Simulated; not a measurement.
**Molecular dynamics of C₂H₇NOSn (part 2 of 5)**

Continued. System: C₂H₇NOSn. Method: RKS PBE0-D4/def2-SVP. It belongs to a series of runs on one base structure; here: dynamics from the highest image of the converged band.

Geometry of the input (Å):
```
C  -1.4091  1.7774  0.6882
N  -0.6362  0.9465  1.3427
Sn 0.4191  -0.7490  0.5859
C  -0.1038  -0.8665  -1.4945
O  2.3606  -0.3901  0.8188
H  -1.1491  1.8441  1.9426
H  -1.6062  1.6560  -0.4129
H  0.1647  -2.1315  1.5587
H  -0.6872  -1.7763  -1.6898
H  -0.7022  0.0130  -1.7774
H  0.8185  -0.8843  -2.0909
H  2.6080  0.5055  0.5628
```

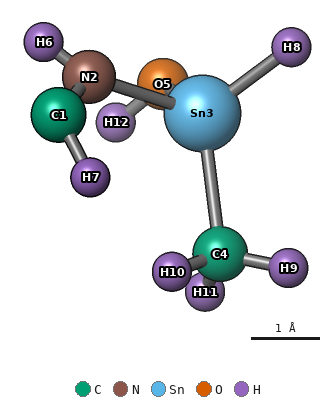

**Figure 1.** The geometry at step 141 of the log (ball-and-stick view, seen at a tilt; atoms are numbered from 1 in the order of the input).

Log, continued
```
md step   102: t =    51.00 fs  T =  1162.2 K  F+E_penalty+E_count = -11543.18466719 eV  E_kin = 1.502276 eV  conserved = -11541.68239092 eV  (32 SCF iters, 3 dispersion substeps)
md step   103: t =    51.50 fs  T =   992.7 K  F+E_penalty+E_count = -11542.96385036 eV  E_kin = 1.283158 eV  conserved = -11541.68069228 eV  (32 SCF iters, 3 dispersion substeps)
md step   104: t =    52.00 fs  T =   827.0 K  F+E_penalty+E_count = -11542.74854551 eV  E_kin = 1.068965 eV  conserved = -11541.67958086 eV  (33 SCF iters, 3 dispersion substeps)
md step   105: t =    52.50 fs  T =   678.3 K  F+E_penalty+E_count = -11542.55559036 eV  E_kin = 0.876718 eV  conserved = -11541.67887191 eV  (34 SCF iters, 3 dispersion substeps)
md step   106: t =    53.00 fs  T =   555.1 K  F+E_penalty+E_count = -11542.39589286 eV  E_kin = 0.717504 eV  conserved = -11541.67838878 eV  (34 SCF iters, 3 dispersion substeps)
md step   107: t =    53.50 fs  T =   463.4 K  F+E_penalty+E_count = -11542.27702856 eV  E_kin = 0.599012 eV  conserved = -11541.67801694 eV  (33 SCF iters, 3 dispersion substeps)
md step   108: t =    54.00 fs  T =   407.9 K  F+E_penalty+E_count = -11542.20495181 eV  E_kin = 0.527225 eV  conserved = -11541.67772633 eV  (34 SCF iters, 3 dispersion substeps)
md step   109: t =    54.50 fs  T =   392.1 K  F+E_penalty+E_count = -11542.18438182 eV  E_kin = 0.506780 eV  conserved = -11541.67760179 eV  (33 SCF iters, 3 dispersion substeps)
md step   110: t =    55.00 fs  T =   417.4 K  F+E_penalty+E_count = -11542.21740314 eV  E_kin = 0.539505 eV  conserved = -11541.67789778 eV  (29 SCF iters, 3 dispersion substeps)
md step   111: t =    55.50 fs  T =   480.0 K  F+E_penalty+E_count = -11542.29961844 eV  E_kin = 0.620508 eV  conserved = -11541.67911083 eV  (32 SCF iters, 3 dispersion substeps)
md step   112: t =    56.00 fs  T =   565.6 K  F+E_penalty+E_count = -11542.41312897 eV  E_kin = 0.731158 eV  conserved = -11541.68197096 eV  (32 SCF iters, 3 dispersion substeps)
md step   113: t =    56.50 fs  T =   642.2 K  F+E_penalty+E_count = -11542.51712614 eV  E_kin = 0.830091 eV  conserved = -11541.68703533 eV  (33 SCF iters, 3 dispersion substeps)
md step   114: t =    57.00 fs  T =   657.9 K  F+E_penalty+E_count = -11542.54353244 eV  E_kin = 0.850368 eV  conserved = -11541.69316489 eV  (32 SCF iters, 3 dispersion substeps)
md step   115: t =    57.50 fs  T =   562.0 K  F+E_penalty+E_count = -11542.42123386 eV  E_kin = 0.726480 eV  conserved = -11541.69475413 eV  (32 SCF iters, 3 dispersion substeps)
md step   116: t =    58.00 fs  T =   370.6 K  F+E_penalty+E_count = -11542.16245963 eV  E_kin = 0.479066 eV  conserved = -11541.68339379 eV  (33 SCF iters, 3 dispersion substeps)
md step   117: t =    58.50 fs  T =   230.6 K  F+E_penalty+E_count = -11541.96340573 eV  E_kin = 0.298085 eV  conserved = -11541.66532058 eV  (34 SCF iters, 3 dispersion substeps)
md step   118: t =    59.00 fs  T =   322.4 K  F+E_penalty+E_count = -11542.08345567 eV  E_kin = 0.416737 eV  conserved = -11541.66671818 eV  (32 SCF iters, 3 dispersion substeps)
md step   119: t =    59.50 fs  T =   630.1 K  F+E_penalty+E_count = -11542.50130797 eV  E_kin = 0.814521 eV  conserved = -11541.68678737 eV  (32 SCF iters, 3 dispersion substeps)
md step   120: t =    60.00 fs  T =   950.8 K  F+E_penalty+E_count = -11542.92777303 eV  E_kin = 1.228946 eV  conserved = -11541.69882722 eV  (32 SCF iters, 3 dispersion substeps)
md step   121: t =    60.50 fs  T =  1130.0 K  F+E_penalty+E_count = -11543.15784635 eV  E_kin = 1.460701 eV  conserved = -11541.69714530 eV  (32 SCF iters, 3 dispersion substeps)
md step   122: t =    61.00 fs  T =  1153.6 K  F+E_penalty+E_count = -11543.18176598 eV  E_kin = 1.491157 eV  conserved = -11541.69060880 eV  (33 SCF iters, 3 dispersion substeps)
md step   123: t =    61.50 fs  T =  1076.7 K  F+E_penalty+E_count = -11543.07675352 eV  E_kin = 1.391751 eV  conserved = -11541.68500256 eV  (32 SCF iters, 3 dispersion substeps)
md step   124: t =    62.00 fs  T =   956.9 K  F+E_penalty+E_count = -11542.91837518 eV  E_kin = 1.236836 eV  conserved = -11541.68153889 eV  (32 SCF iters, 3 dispersion substeps)
md step   125: t =    62.50 fs  T =   832.4 K  F+E_penalty+E_count = -11542.75573414 eV  E_kin = 1.076001 eV  conserved = -11541.67973330 eV  (32 SCF iters, 3 dispersion substeps)
md step   126: t =    63.00 fs  T =   724.2 K  F+E_penalty+E_count = -11542.61505150 eV  E_kin = 0.936128 eV  conserved = -11541.67892357 eV  (32 SCF iters, 3 dispersion substeps)
md step   127: t =    63.50 fs  T =   641.7 K  F+E_penalty+E_count = -11542.50804690 eV  E_kin = 0.829418 eV  conserved = -11541.67862929 eV  (32 SCF iters, 3 dispersion substeps)
md step   128: t =    64.00 fs  T =   588.0 K  F+E_penalty+E_count = -11542.43864415 eV  E_kin = 0.760110 eV  conserved = -11541.67853432 eV  (30 SCF iters, 3 dispersion substeps)
md step   129: t =    64.50 fs  T =   564.3 K  F+E_penalty+E_count = -11542.40793203 eV  E_kin = 0.729459 eV  conserved = -11541.67847283 eV  (33 SCF iters, 3 dispersion substeps)
md step   130: t =    65.00 fs  T =   571.3 K  F+E_penalty+E_count = -11542.41684208 eV  E_kin = 0.738448 eV  conserved = -11541.67839382 eV  (33 SCF iters, 3 dispersion substeps)
md step   131: t =    65.50 fs  T =   610.1 K  F+E_penalty+E_count = -11542.46687050 eV  E_kin = 0.788562 eV  conserved = -11541.67830842 eV  (34 SCF iters, 3 dispersion substeps)
md step   132: t =    66.00 fs  T =   682.0 K  F+E_penalty+E_count = -11542.55992555 eV  E_kin = 0.881594 eV  conserved = -11541.67833154 eV  (34 SCF iters, 3 dispersion substeps)
md step   133: t =    66.50 fs  T =   787.3 K  F+E_penalty+E_count = -11542.69641448 eV  E_kin = 1.017642 eV  conserved = -11541.67877252 eV  (33 SCF iters, 3 dispersion substeps)
md step   134: t =    67.00 fs  T =   920.6 K  F+E_penalty+E_count = -11542.87013859 eV  E_kin = 1.189927 eV  conserved = -11541.68021125 eV  (33 SCF iters, 3 dispersion substeps)
md step   135: t =    67.50 fs  T =  1064.9 K  F+E_penalty+E_count = -11543.05998415 eV  E_kin = 1.376432 eV  conserved = -11541.68355232 eV  (33 SCF iters, 3 dispersion substeps)
md step   136: t =    68.00 fs  T =  1182.4 K  F+E_penalty+E_count = -11543.21809852 eV  E_kin = 1.528360 eV  conserved = -11541.68973899 eV  (32 SCF iters, 3 dispersion substeps)
md step   137: t =    68.50 fs  T =  1208.1 K  F+E_penalty+E_count = -11543.25976794 eV  E_kin = 1.561529 eV  conserved = -11541.69823916 eV  (32 SCF iters, 3 dispersion substeps)
md step   138: t =    69.00 fs  T =  1064.9 K  F+E_penalty+E_count = -11543.07979696 eV  E_kin = 1.376490 eV  conserved = -11541.70330719 eV  (32 SCF iters, 3 dispersion substeps)
md step   139: t =    69.50 fs  T =   737.3 K  F+E_penalty+E_count = -11542.64584288 eV  E_kin = 0.953089 eV  conserved = -11541.69275350 eV  (32 SCF iters, 3 dispersion substeps)
md step   140: t =    70.00 fs  T =   379.1 K  F+E_penalty+E_count = -11542.15732134 eV  E_kin = 0.490015 eV  conserved = -11541.66730665 eV  (32 SCF iters, 3 dispersion substeps)
md step   141: t =    70.50 fs  T =   252.0 K  F+E_penalty+E_count = -11541.98661569 eV  E_kin = 0.325745 eV  conserved = -11541.66087070 eV  (33 SCF iters, 3 dispersion substeps)
md step   142: t =    71.00 fs  T =   418.3 K  F+E_penalty+E_count = -11542.22372142 eV  E_kin = 0.540704 eV  conserved = -11541.68301703 eV  (32 SCF iters, 3 dispersion substeps)
md step   143: t =    71.50 fs  T =   662.3 K  F+E_penalty+E_count = -11542.55519869 eV  E_kin = 0.856069 eV  conserved = -11541.69913008 eV  (32 SCF iters, 3 dispersion substeps)
md step   144: t =    72.00 fs  T =   781.8 K  F+E_penalty+E_count = -11542.70856311 eV  E_kin = 1.010529 eV  conserved = -11541.69803460 eV  (33 SCF iters, 3 dispersion substeps)
md step   145: t =    72.50 fs  T =   744.3 K  F+E_penalty+E_count = -11542.65235548 eV  E_kin = 0.962020 eV  conserved = -11541.69033548 eV  (33 SCF iters, 3 dispersion substeps)
md step   146: t =    73.00 fs  T =   612.1 K  F+E_penalty+E_count = -11542.47465536 eV  E_kin = 0.791189 eV  conserved = -11541.68346601 eV  (33 SCF iters, 3 dispersion substeps)
md step   147: t =    73.50 fs  T =   456.0 K  F+E_penalty+E_count = -11542.26855390 eV  E_kin = 0.589435 eV  conserved = -11541.67911930 eV  (30 SCF iters, 3 dispersion substeps)
md step   148: t =    74.00 fs  T =   324.9 K  F+E_penalty+E_count = -11542.09682306 eV  E_kin = 0.419919 eV  conserved = -11541.67690361 eV  (34 SCF iters, 3 dispersion substeps)
md step   149: t =    74.50 fs  T =   244.8 K  F+E_penalty+E_count = -11541.99253684 eV  E_kin = 0.316399 eV  conserved = -11541.67613762 eV  (34 SCF iters, 3 dispersion substeps)
md step   150: t =    75.00 fs  T =   225.3 K  F+E_penalty+E_count = -11541.96741147 eV  E_kin = 0.291184 eV  conserved = -11541.67622750 eV  (34 SCF iters, 3 dispersion substeps)
md step   151: t =    75.50 fs  T =   265.7 K  F+E_penalty+E_count = -11542.02016332 eV  E_kin = 0.343449 eV  conserved = -11541.67671481 eV  (34 SCF iters, 3 dispersion substeps)
md step   152: t =    76.00 fs  T =   360.5 K  F+E_penalty+E_count = -11542.14333034 eV  E_kin = 0.465996 eV  conserved = -11541.67733408 eV  (34 SCF iters, 3 dispersion substeps)
md step   153: t =    76.50 fs  T =   502.3 K  F+E_penalty+E_count = -11542.32730335 eV  E_kin = 0.649247 eV  conserved = -11541.67805617 eV  (34 SCF iters, 3 dispersion substeps)
md step   154: t =    77.00 fs  T =   682.1 K  F+E_penalty+E_count = -11542.56077671 eV  E_kin = 0.881695 eV  conserved = -11541.67908145 eV  (34 SCF iters, 3 dispersion substeps)
md step   155: t =    77.50 fs  T =   887.4 K  F+E_penalty+E_count = -11542.82780466 eV  E_kin = 1.147005 eV  conserved = -11541.68080012 eV  (33 SCF iters, 3 dispersion substeps)
md step   156: t =    78.00 fs  T =  1097.5 K  F+E_penalty+E_count = -11543.10234054 eV  E_kin = 1.418666 eV  conserved = -11541.68367475 eV  (33 SCF iters, 3 dispersion substeps)
md step   157: t =    78.50 fs  T =  1279.9 K  F+E_penalty+E_count = -11543.34225367 eV  E_kin = 1.654405 eV  conserved = -11541.68784861 eV  (32 SCF iters, 3 dispersion substeps)
md step   158: t =    79.00 fs  T =  1390.1 K  F+E_penalty+E_count = -11543.48900565 eV  E_kin = 1.796860 eV  conserved = -11541.69214597 eV  (32 SCF iters, 3 dispersion substeps)
md step   159: t =    79.50 fs  T =  1388.2 K  F+E_penalty+E_count = -11543.48726879 eV  E_kin = 1.794377 eV  conserved = -11541.69289199 eV  (33 SCF iters, 3 dispersion substeps)
md step   160: t =    80.00 fs  T =  1277.5 K  F+E_penalty+E_count = -11543.33729360 eV  E_kin = 1.651350 eV  conserved = -11541.68594376 eV  (32 SCF iters, 3 dispersion substeps)
md step   161: t =    80.50 fs  T =  1136.2 K  F+E_penalty+E_count = -11543.14384147 eV  E_kin = 1.468611 eV  conserved = -11541.67523095 eV  (32 SCF iters, 3 dispersion substeps)
md step   162: t =    81.00 fs  T =  1067.2 K  F+E_penalty+E_count = -11543.05296422 eV  E_kin = 1.379411 eV  conserved = -11541.67355305 eV  (33 SCF iters, 3 dispersion substeps)
md step   163: t =    81.50 fs  T =  1087.3 K  F+E_penalty+E_count = -11543.08781798 eV  E_kin = 1.405420 eV  conserved = -11541.68239762 eV  (32 SCF iters, 3 dispersion substeps)
md step   164: t =    82.00 fs  T =  1113.6 K  F+E_penalty+E_count = -11543.12896046 eV  E_kin = 1.439379 eV  conserved = -11541.68958111 eV  (32 SCF iters, 3 dispersion substeps)
md step   165: t =    82.50 fs  T =  1066.7 K  F+E_penalty+E_count = -11543.06850679 eV  E_kin = 1.378850 eV  conserved = -11541.68965704 eV  (32 SCF iters, 3 dispersion substeps)
md step   166: t =    83.00 fs  T =   934.3 K  F+E_penalty+E_count = -11542.89352469 eV  E_kin = 1.207613 eV  conserved = -11541.68591120 eV  (29 SCF iters, 3 dispersion substeps)
md step   167: t =    83.50 fs  T =   749.4 K  F+E_penalty+E_count = -11542.65060561 eV  E_kin = 0.968633 eV  conserved = -11541.68197257 eV  (33 SCF iters, 3 dispersion substeps)
md step   168: t =    84.00 fs  T =   553.6 K  F+E_penalty+E_count = -11542.39477208 eV  E_kin = 0.715605 eV  conserved = -11541.67916734 eV  (32 SCF iters, 3 dispersion substeps)
md step   169: t =    84.50 fs  T =   379.0 K  F+E_penalty+E_count = -11542.16743333 eV  E_kin = 0.489952 eV  conserved = -11541.67748134 eV  (33 SCF iters, 3 dispersion substeps)
md step   170: t =    85.00 fs  T =   245.9 K  F+E_penalty+E_count = -11541.99445209 eV  E_kin = 0.317885 eV  conserved = -11541.67656663 eV  (34 SCF iters, 3 dispersion substeps)
md step   171: t =    85.50 fs  T =   165.7 K  F+E_penalty+E_count = -11541.89027365 eV  E_kin = 0.214131 eV  conserved = -11541.67614220 eV  (34 SCF iters, 3 dispersion substeps)
md step   172: t =    86.00 fs  T =   143.6 K  F+E_penalty+E_count = -11541.86171838 eV  E_kin = 0.185645 eV  conserved = -11541.67607310 eV  (34 SCF iters, 3 dispersion substeps)
md step   173: t =    86.50 fs  T =   180.7 K  F+E_penalty+E_count = -11541.90987978 eV  E_kin = 0.233520 eV  conserved = -11541.67635983 eV  (35 SCF iters, 3 dispersion substeps)
md step   174: t =    87.00 fs  T =   273.1 K  F+E_penalty+E_count = -11542.03010580 eV  E_kin = 0.352973 eV  conserved = -11541.67713271 eV  (34 SCF iters, 3 dispersion substeps)
md step   175: t =    87.50 fs  T =   411.2 K  F+E_penalty+E_count = -11542.21014606 eV  E_kin = 0.531494 eV  conserved = -11541.67865236 eV  (34 SCF iters, 3 dispersion substeps)
md step   176: t =    88.00 fs  T =   576.7 K  F+E_penalty+E_count = -11542.42663695 eV  E_kin = 0.745412 eV  conserved = -11541.68122529 eV  (33 SCF iters, 3 dispersion substeps)
these checks for a lower state are left out or cut short: starts, cluster_reference, orbital_swaps, neighbouring_geometries, increment
1382 factors; integrals over basis functions are off by at most 6.8e-4 eV
mean field -11542.42905262 eV, -424.1764439445 hartree, gradient 6.6e-6 eV, S^2 0.000000; 0 other end points of the search recorded, 0 dependent functions left out
the calculation of the forces begins
reference -11542.42908324 eV, -424.1764450696 hartree; 28, 28 occupied and 89, 89 virtual orbitals, 1382 factors
1382 factors; integrals over basis functions are off by at most 6.8e-4 eV
mean field evaluation 1408: about -11542.3818 eV, gradient 9.6e-1 eV
mean field -11542.42905262 eV, -424.1764439445 hartree, gradient 6.6e-6 eV, S^2 0.000000; 1 other end points of the search recorded, 0 dependent functions left out
the calculation of the forces begins
reference -11542.42908324 eV, -424.1764450696 hartree; 28, 28 occupied and 89, 89 virtual orbitals, 1382 factors
md step   177: t =    88.50 fs  T =   740.1 K  F+E_penalty+E_count = -11542.64152640 eV  E_kin = 0.956705 eV  conserved = -11541.68482170 eV  (29 SCF iters, 3 dispersion substeps)
```

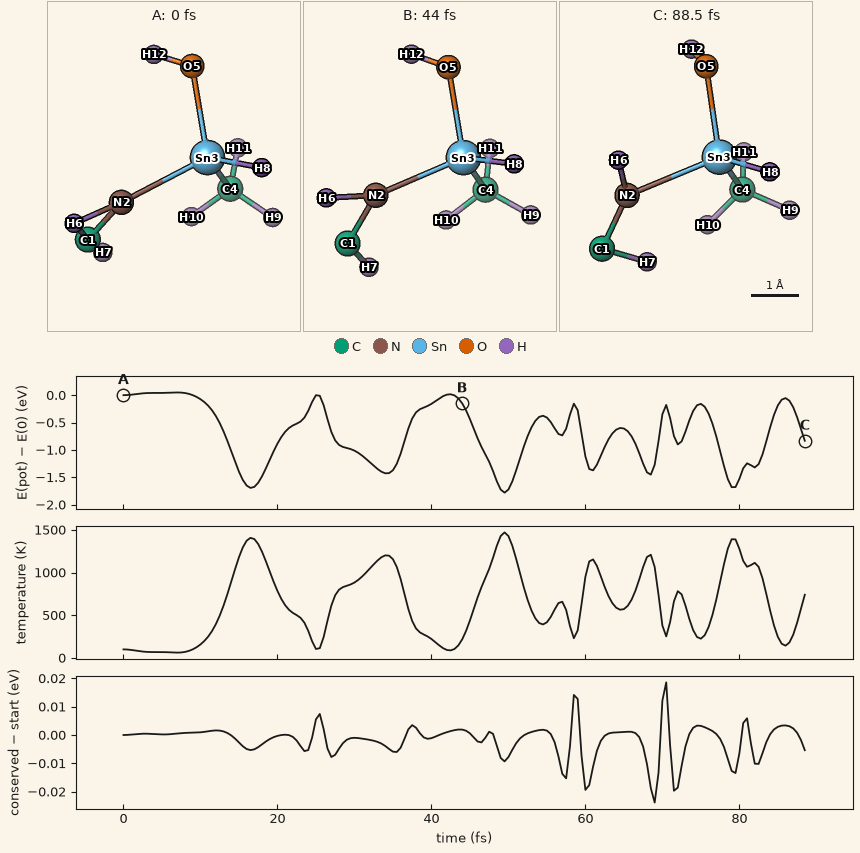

**Figure 2.** Frames of the molecular dynamics (ball-and-stick, seen at an oblique angle) above the curves, on which the letters mark them. The trajectory kept here has 178 frames over 88.5 fs. The temperature starts at 100 K, ranges from 62 to 1470 K and averages 740 K over the second half. The potential energy ends 0.833 eV below its first value. The conserved quantity stays within 0.042 eV. After an unweighted best fit of the last frame on the first, the root-mean-square displacement is 0.50 Å, and H6 has moved furthest (1.15 Å).

```
Total energy: -11542.64155702 eV, -424.1842533369 hartree
Atom 0 at    -1.631584     1.700405     0.760577 Å, force     2.188851    -1.452005     1.394331 eV/Å
Atom 1 at    -0.511249     1.112066     1.230575 Å, force     1.270644    -1.695541     0.930549 eV/Å
Atom 2 at     0.419885    -0.737851     0.571580 Å, force    -0.788764     0.043154    -0.433846 eV/Å
Atom 3 at    -0.091869    -0.860950    -1.499482 Å, force     0.044260    -0.188704    -1.013296 eV/Å
Atom 4 at     2.331775    -0.444378     0.963836 Å, force     0.362637     0.275422    -0.328834 eV/Å
Atom 5 at     0.171654     1.168290     2.058278 Å, force    -1.933437     2.223274    -0.993512 eV/Å
Atom 6 at    -1.830767     0.839643     0.076900 Å, force    -1.089582     0.842432    -0.986026 eV/Å
Atom 7 at     0.043987    -2.052489     1.591134 Å, force    -0.057943    -0.046159     0.047476 eV/Å
Atom 8 at    -0.484479    -1.854561    -1.793919 Å, force    -0.133757     0.229043     0.354705 eV/Å
Atom 9 at    -0.843950    -0.081605    -1.760269 Å, force     0.273193    -0.327376     0.224552 eV/Å
Atom 10 at     0.778419    -0.725959    -2.179856 Å, force    -0.122566     0.204801     0.483250 eV/Å
Atom 11 at     2.754575     0.036974     0.234598 Å, force    -0.013536    -0.108341     0.320651 eV/Å
Dipole moment:     0.375485    -0.590558    -0.420744 e Å
```

Trajectory as extended XYZ (Å, eV, eV/Å), 64 of the 178 frames kept, from step=0 to step=177
```
12
Properties=species:S:1:pos:R:3:forces:R:3 step=0 time_fs=0.0 energy=-11541.80872 temperature=100.0
C    -1.4091    1.7774    0.6882    0.0014  -0.0036  -0.0001
N    -0.6362    0.9465    1.3427   -0.0020   0.0028   0.0004
Sn    0.4191   -0.7490    0.5859    0.0008  -0.0009  -0.0012
C    -0.1038   -0.8665   -1.4945    0.0000   0.0003   0.0003
O     2.3606   -0.3901    0.8188    0.0003  -0.0001   0.0009
H    -1.1491    1.8441    1.9426    0.0007   0.0004   0.0002
H    -1.6062    1.6560   -0.4129   -0.0002   0.0011   0.0001
H     0.1647   -2.1315    1.5587   -0.0004   0.0001   0.0002
H    -0.6872   -1.7763   -1.6898    0.0003  -0.0004  -0.0006
H    -0.7022    0.0130   -1.7774   -0.0008  -0.0002  -0.0006
H     0.8185   -0.8843   -2.0909   -0.0003   0.0005   0.0008
H     2.6080    0.5055    0.5628    0.0002   0.0001  -0.0004
12
Properties=species:S:1:pos:R:3:forces:R:3 step=3 time_fs=1.5 energy=-11541.79161 temperature=87.0
C    -1.4098    1.7701    0.6879   -0.2561   0.3803   0.0187
N    -0.6330    0.9517    1.3419    0.1521  -0.1803   0.0845
Sn    0.4185   -0.7492    0.5857    0.0929  -0.0042   0.0244
C    -0.0997   -0.8648   -1.4938   -0.7902   0.0173  -0.2585
O     2.3647   -0.3902    0.8216   -0.0063   0.3387  -0.1075
H    -1.1268    1.8541    1.9439    0.0167  -0.0571  -0.0563
H    -1.6325    1.6605   -0.4080    0.0670  -0.1148  -0.0463
H     0.1481   -2.1342    1.5554    0.0179   0.0207  -0.0234
H    -0.7044   -1.7840   -1.6799    0.3651   0.4241   0.0556
H    -0.7194    0.0176   -1.7923    0.3178  -0.4073   0.2189
H     0.8080   -0.8750   -2.1080    0.0830  -0.0675  -0.0138
H     2.5939    0.5179    0.5651   -0.0599  -0.3498   0.1038
12
Properties=species:S:1:pos:R:3:forces:R:3 step=6 time_fs=3.0 energy=-11541.77032 temperature=70.6
C    -1.4110    1.7635    0.6876   -0.4895   0.7057  -0.0236
N    -0.6295    0.9567    1.3413    0.2738  -0.3166   0.1503
Sn    0.4180   -0.7495    0.5855    0.1876  -0.0086   0.0438
C    -0.0970   -0.8631   -1.4935   -1.0764   0.0396  -0.3958
O     2.3688   -0.3900    0.8244   -0.1175   0.3296  -0.1185
H    -1.1042    1.8629    1.9440    0.0432  -0.1198  -0.0764
H    -1.6572    1.6627   -0.4040    0.1333  -0.2152  -0.0529
H     0.1318   -2.1365    1.5516    0.0354   0.0353  -0.0414
H    -0.7140   -1.7831   -1.6689    0.5117   0.5198   0.0462
H    -0.7300    0.0141   -1.8027    0.4271  -0.4986   0.3307
H     0.7991   -0.8672   -2.1253    0.0902  -0.1222   0.0291
H     2.5787    0.5234    0.5693   -0.0188  -0.3492   0.1085
```

Run time: the PBE0-D4/def2-SVP dynamics run behind this (12 atoms in its input) took 8.5 min of wall time on 2 threads of AMD EPYC 7R13 (Zen 3), with a peak memory of 0.32 GiB. Command: `dft run input.yaml --threads 2 --pin off --max-ram 3072MiB --backend cpu --events-out ev --progress --plain --runs-dir out`. The host was shared with other jobs. The program was a development build.
